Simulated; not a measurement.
Consider this structure.

```
Th Sb
1.0
     4.54439    0.00000    0.00000
     0.00000    4.54439    0.00000
     0.00000    0.00000    6.28268
Th Sb
2 2
Direct
  0.00000 0.00000 0.50000
  0.50000 0.50000 0.00000
  0.00000 0.00000 0.00000
  0.50000 0.50000 0.50000
```

Characterise the structure given above.

Answer. The formula is ThSb. Symmetry: I4/mmm (No. 139), body-centred tetragonal lattice. There are 4 atoms in the cell: 2 Th, 2 Sb. The Th atoms are each bonded to six Sb in an octahedral arrangement at 3.14 to 3.21 Å. Each Sb has six Th in an octahedral arrangement at 3.14 to 3.21 Å. The bonds build a three-dimensional framework.

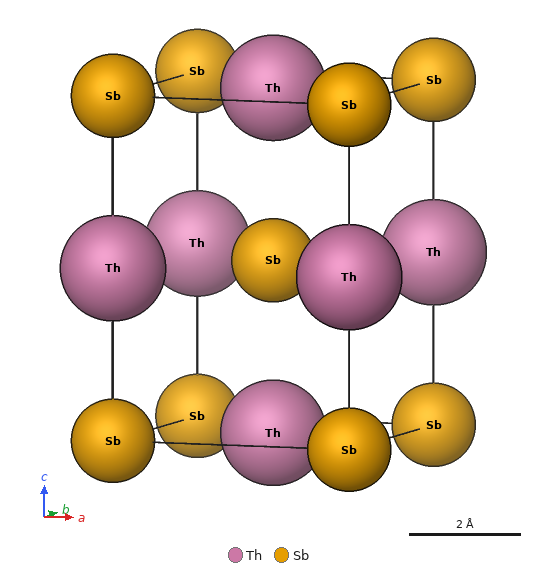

Crystal structure, spheres-only style, seen slightly off an axis. The conventional unit cell is drawn as a box.

The structure comes from a structure listed in the Materials Project. The cell was then strained or its atoms displaced on purpose. An electronic-structure calculation with the program was run on it.

At this level of theory the cell isn't at rest (stretched, at -4 GPa), so its distances can differ from those at equilibrium, the more so the softer the solid.

Run time: a run of the calculation behind this (2 atoms in its input) took 24 s on one thread (processor not recorded). The program was a development build.
